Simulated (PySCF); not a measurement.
## NMR shielding calculation, with input and output: C₅H₈O₃

- system: C₅H₈O₃, SMILES O=CC1OCCCO1
- method: GIAO PBE0/pcSseg-1 NMR shielding, non-relativistic, gas phase (PySCF 2.14.0)

The geometry comes from this level: PBE0-D3(BJ)/def2-SVP. Figures and captions count atoms from 1; the log counts them from 0 in places.

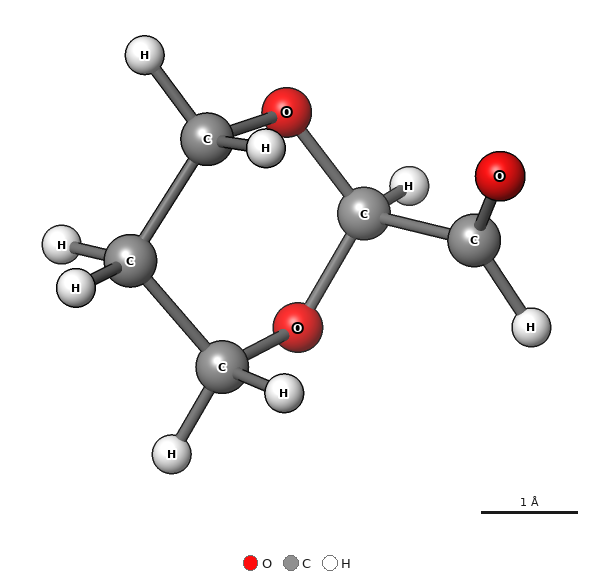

Fig. 1: The structure as given in the input (ball-and-stick view, seen at a tilt). Bond lengths as drawn: C–C 1.52 to 1.53 Å, C–H 1.10 to 1.12 Å and C–O 1.20 to 1.42 Å.

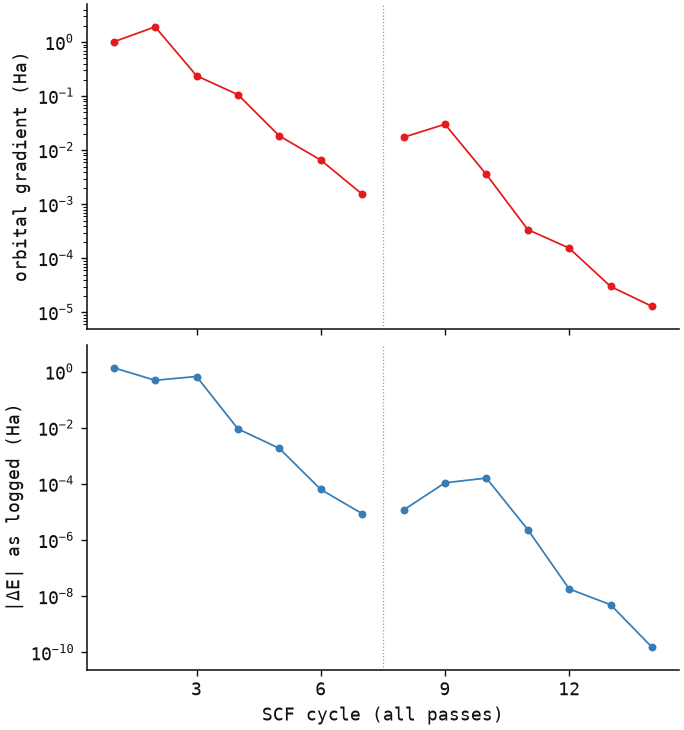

Fig. 2: Convergence of the self-consistent field: orbital gradient and size of the energy change against the SCF cycle. The dotted line marks the change from a coarse to the final integration grid. The first 7 cycles use a coarse grid, the final grid takes over at cycle 8, and the field converges after 14 cycles in all.

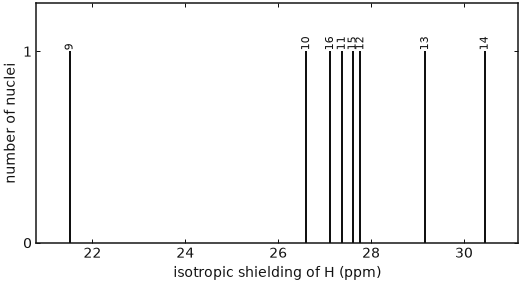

Fig. 3: Isotropic shieldings of the hydrogen nuclei in this fixed geometry, labelled by atom number; shielding grows to the right, so chemical shift grows to the left. The least shielded is H9 (21.5 ppm), the most shielded H14 (30.4 ppm).

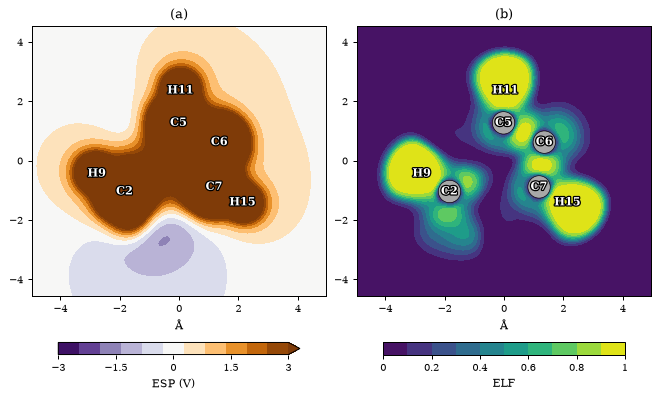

Fig. 4: (a) molecular electrostatic potential; (b) electron localisation function on the plane of atoms C5, C6 and C7. Grey discs, where drawn, cover atomic cores. Atoms in the plane: C and H. C–C (1.52 Å): the ELF peaks at about 0.95 between the atoms, which marks a shared electron pair.

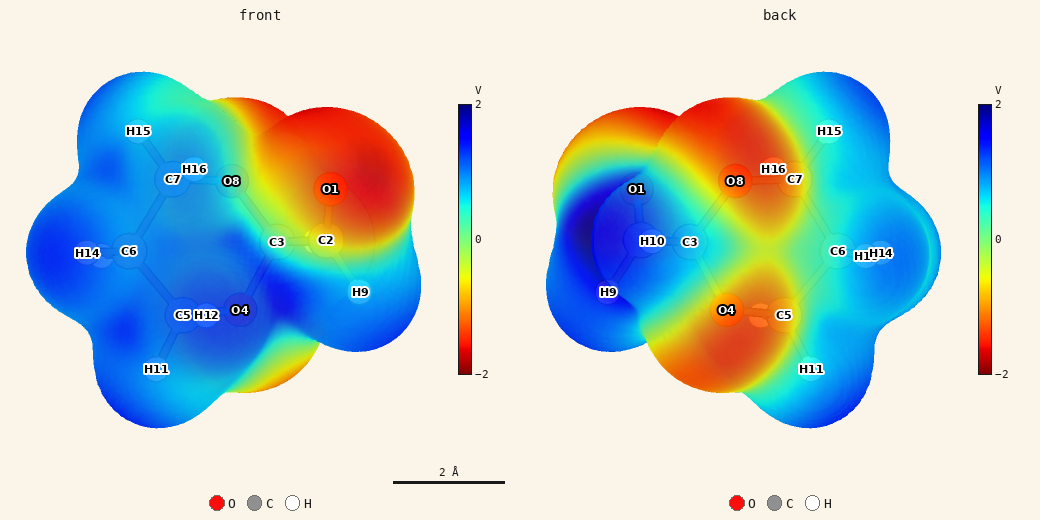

Fig. 5: The electrostatic potential painted on the density surface at 0.004 e/bohr³, seen face on and from behind; red is negative and blue positive.

The input that produced these results follows, with the program's output.

### Input file
```
{"job": {"xc": "PBE0", "basis": "pcSseg-1", "kind": "nmr", "pop": true}, "charge": 0, "multiplicity": 1}
O      1.925998     0.661179     1.667531
C      1.965353     0.108368     0.605421
C      1.111447     0.476889    -0.615697
O      0.590243    -0.688620    -1.184141
C     -0.441911    -1.254911    -0.399471
C     -1.537536    -0.231259    -0.157862
C     -0.911614     1.017174     0.441207
O      0.171270     1.454596    -0.361510
H      2.670002    -0.740054     0.398626
H      1.808045     0.893759    -1.365121
H     -0.807022    -2.132221    -0.951368
H     -0.038171    -1.615727     0.570194
H     -2.013835     0.018450    -1.119511
H     -2.310688    -0.638547     0.512392
H     -1.622900     1.853811     0.475002
H     -0.566279     0.826058     1.472897
```

The first line tells a small driver script what to run in PySCF; the rest is the geometry in Å.

Run as:
```bash
OMP_NUM_THREADS=1 python <driver script> task.json out
```

### What the program printed
```
coarse grid: 13648 points
cycle   1  E = -420.1954519412  dE =  1.386e+00  |g| = 1.015e+00  |ddm| = 3.539e+00
cycle   2  E = -419.6995533151  dE =  4.959e-01  |g| = 1.918e+00  |ddm| = 2.254e+00
cycle   3  E = -420.3760404211  dE = -6.765e-01  |g| = 2.389e-01  |ddm| = 1.686e+00
cycle   4  E = -420.3852612819  dE = -9.221e-03  |g| = 1.067e-01  |ddm| = 2.474e-01
cycle   5  E = -420.3871231244  dE = -1.862e-03  |g| = 1.842e-02  |ddm| = 8.286e-02
cycle   6  E = -420.3871873132  dE = -6.419e-05  |g| = 6.585e-03  |ddm| = 1.662e-02
cycle   7  E = -420.3871960973  dE = -8.784e-06  |g| = 1.540e-03  |ddm| = 5.617e-03
final grid: 132640 points
cycle   8  E = -420.4675151744  dE = -1.187e-05  |g| = 1.739e-02  |ddm| = 2.562e-02
cycle   9  E = -420.4674044838  dE =  1.107e-04  |g| = 3.028e-02  |ddm| = 2.888e-02
cycle  10  E = -420.4675672950  dE = -1.628e-04  |g| = 3.566e-03  |ddm| = 1.985e-02
cycle  11  E = -420.4675696741  dE = -2.379e-06  |g| = 3.407e-04  |ddm| = 2.459e-03
cycle  12  E = -420.4675696924  dE = -1.831e-08  |g| = 1.547e-04  |ddm| = 4.635e-04
cycle  13  E = -420.4675696974  dE = -5.002e-09  |g| = 3.020e-05  |ddm| = 1.535e-04
cycle  14  E = -420.4675696975  dE = -1.532e-10  |g| = 1.296e-05  |ddm| = 3.486e-05
converged SCF energy = -420.4675696975

GIAO shielding tensors (ppm)
atom      isotropic    diamagn.    paramagn.     s11        s22        s33       span
  0 O     -400.763     399.001    -799.765  -1089.561   -485.815    373.086   1462.647
  1 C      -23.688     249.948    -273.635   -110.654    -38.214     77.805    188.460
  2 C       85.388     247.123    -161.734     71.442     86.868     97.856     26.414
  3 O      270.381     397.666    -127.285    206.446    280.462    324.234    117.789
  4 C      119.852     246.083    -126.231     99.864    104.826    154.864     55.001
  5 C      156.165     249.726     -93.561    146.339    155.046    167.111     20.773
  6 C      122.561     245.342    -122.781    104.782    106.176    156.726     51.944
  7 O      280.137     397.288    -117.151    241.252    285.760    313.399     72.147
  8 H       21.510      27.585      -6.075     18.902     20.671     24.956      6.054
  9 H       26.604      28.802      -2.199     21.716     26.734     31.361      9.645
 10 H       27.371      28.967      -1.596     23.044     26.417     32.653      9.609
 11 H       27.771      30.589      -2.818     23.691     27.244     32.377      8.687
 12 H       29.164      29.744      -0.579     25.649     27.521     34.323      8.673
 13 H       30.449      29.681       0.768     27.063     27.320     36.963      9.900
 14 H       27.604      28.900      -1.296     23.495     26.280     33.035      9.540
 15 H       27.118      30.607      -3.489     22.454     27.240     31.660      9.206
```

### Summary

- outcome: converged
- total energy: −420.467570 hartree
- HOMO: −7.17 eV
- LUMO: −1.13 eV
- dipole moment: 2.28 D
- isotropic shielding, O: −400.8 to 280.1 ppm
- isotropic shielding, C: −23.7 to 156.2 ppm
- isotropic shielding, H: 21.5 to 30.4 ppm
- hardware: 1 CPU thread, shared host
- wall time: 25 s
- peak memory: 1 GiB

Hardware used: one thread of AMD EPYC 7B13. The machine was shared with other jobs.
